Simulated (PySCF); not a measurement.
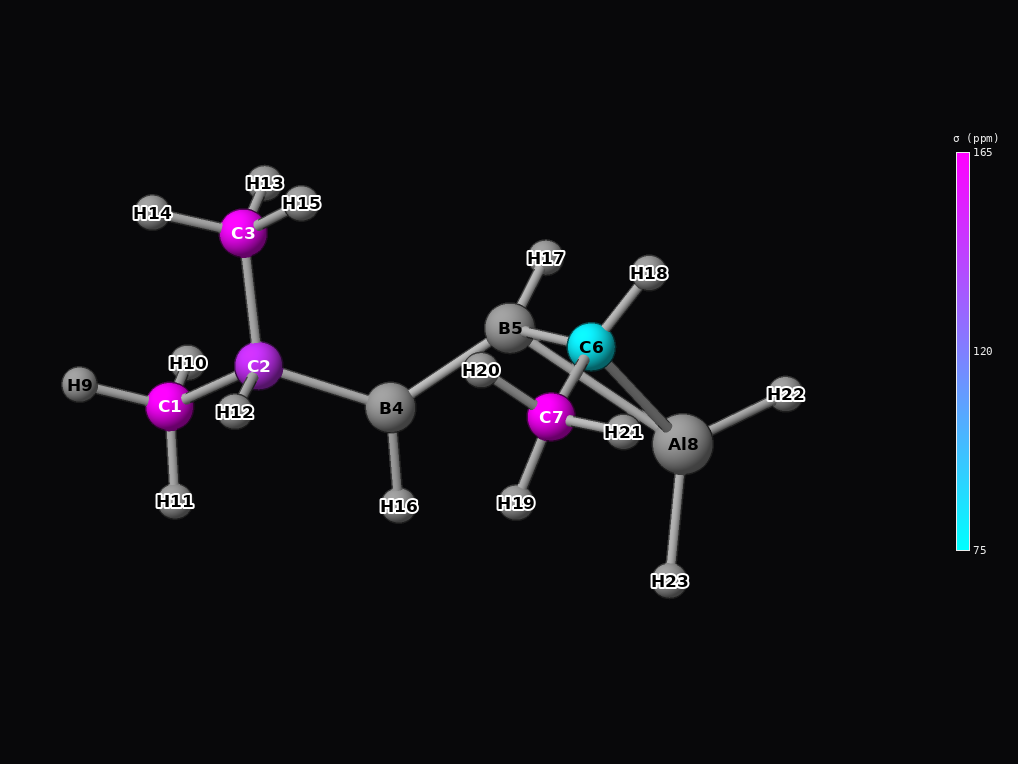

Atoms are coloured by their isotropic NMR shieldings (C only, the others grey). The computed structure is the end point of a GFN2-xTB optimisation. No frequency run is at hand to confirm it as a minimum. Method: GIAO PBE0/pcSseg-1 NMR shielding, non-relativistic, gas phase (PySCF 2.14.0).

Give the isotropic NMR shieldings of the C atoms atom by atom.

```json
{"atom": "C1", "σ (ppm)": "163.9"}
{"atom": "C2", "σ (ppm)": "147.3"}
{"atom": "C3", "σ (ppm)": "162.4"}
{"atom": "C6", "σ (ppm)": "79.8"}
{"atom": "C7", "σ (ppm)": "164.9"}
```

The geometry is semi-empirical. Around Al, B such bond lengths and angles can be off by a tenth of an ångström or more and by several degrees, and values that hang on the shape move with them.

Time and hardware: the PBE0/pcSseg-1 NMR shielding run behind this (23 atoms in its input) took 92 s (wall time) on one thread of Arm Neoverse N1, with a peak memory of 1.1 GiB. The host was shared with other jobs, which can slow a run.
